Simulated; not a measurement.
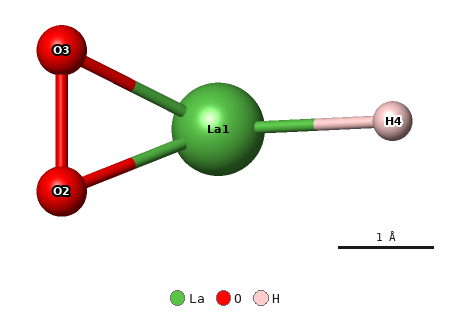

Figure 1. The input geometry of the first run (ball-and-stick view, seen on its broad side; atoms are numbered from 1 in the order of the input). Sticks mark near contacts. Bond lengths as drawn: H–La 2.16 Å, La–O 2.15 Å and O–O 1.49 Å.

**Two runs on LaHO$_{2}$**

System: LaHO$_{2}$.
Method of the first run: RKS PBE-D4/def2-TZVP.

The geometry comes from this level: r2SCAN-D4/def2-TZVP. Text and figures count atoms from 1; the logs count them from 0 in places.

## The input, the first run
```yaml
crystal:
  periodic: [false, false, false]
  atoms:
    - {symbol: La, position_ang: [-0.016306, -0.508025, -0.785584]}
    - {symbol: O, position_ang: [0.454556, -0.611892, 1.306779]}
    - {symbol: O, position_ang: [-0.983386, -0.270836, 1.116532]}
    - {symbol: H, position_ang: [0.545136, 1.390752, -1.637728]}
basis:
  gaussian: {orbitals: def2-TZVP, initial_orbitals: start.molden}
hamiltonian: {xc: pbe, dispersion: d4}
scf: {omitted_lower_state_checks: [starts]}
output: {orbitals: {seedname: orbitals}}
```

Launched with:
```bash
dft run in.yaml --threads 2 --pin off --events-out ev --progress --plain --max-ram 4352MiB
```

Hardware: 2 threads of Arm Neoverse V2, 23 GiB of memory available, shared host.

## Output (the first run)
```
Functional definition: PBE
  parameter kappa = 0.804
  parameter beta = 0.06672455060314922
  exchange = pbe_x(kappa = kappa, mu = beta*pi^2/3)
  correlation = pbe_c(beta = beta)
these checks for a lower state are left out or cut short: starts
664 factors; their error is unknown
mean field evaluation 1: about -4966.3780 eV, gradient 8.0e0 eV
mean field evaluation 2: about -4966.4973 eV, gradient 2.5e-1 eV
mean field evaluation 4: about -4966.4894 eV, gradient 2.1e-1 eV
mean field -4966.48947103 eV, -182.5151216530 hartree, gradient 6.2e-5 eV, S^2 0.000000; 0 other end points of the search recorded, 0 dependent functions left out
reference -4966.48953087 eV, -182.5151238520 hartree; 14, 14 occupied and 94, 94 virtual orbitals, 664 factors
Total energy: -4966.56415628 eV, -182.5178662851 hartree
Checks for a lower state left out: starts
```

The second run used a changed input.

## The two runs side by side

| quantity | the first run | the second run |
| --- | --- | --- |
| outcome | converged | converged |
| total energy (hartree) | −182.517866 | −182.422419 |
| HOMO (eV) | −4.71 | −3.16 |
| LUMO (eV) | −2.52 | −6.14 |
| basis functions | 108 | 108 |
| ⟨S²⟩ | – | 2.005 |
| wall time (shared host) | 1.2 s | 3.4 s |

Which change of the input explains these differences?

The change (lines with − go, lines with + come):
```diff
+magnetization: {spin_polarized: true, initial_magnetization: 2}
```

With the same method and basis, the second run lies 59.9 kcal/mol higher. The HOMO goes from −4.71 to −3.16 eV. The LUMO goes from −2.52 to −6.14 eV. Where the LUMO lies below the HOMO, the two belong to different spins, or the levels aren't filled from the bottom.

## Output (the second run)
```
Functional definition: PBE
  parameter kappa = 0.804
  parameter beta = 0.06672455060314922
  exchange = pbe_x(kappa = kappa, mu = beta*pi^2/3)
  correlation = pbe_c(beta = beta)
these checks for a lower state are left out or cut short: starts
664 factors; their error is unknown
mean field evaluation 1: about -4963.5983 eV, gradient 5.6e0 eV
mean field evaluation 2: about -4963.6206 eV, gradient 6.4e0 eV
mean field evaluation 4: about -4963.8998 eV, gradient 6.8e-2 eV
mean field evaluation 8: about -4963.8922 eV, gradient 2.2e-5 eV
mean field evaluation 16: about -4963.8922 eV, gradient 6.3e-6 eV
mean field -4963.89219868 eV, -182.4196736544 hartree, gradient 6.3e-6 eV, S^2 2.004552; 0 other end points of the search recorded, 0 dependent functions left out
reference -4963.89226930 eV, -182.4196762496 hartree; 15, 13 occupied and 93, 95 virtual orbitals, 664 factors
Total energy: -4963.96689470 eV, -182.4224186827 hartree
Checks for a lower state left out: starts
```
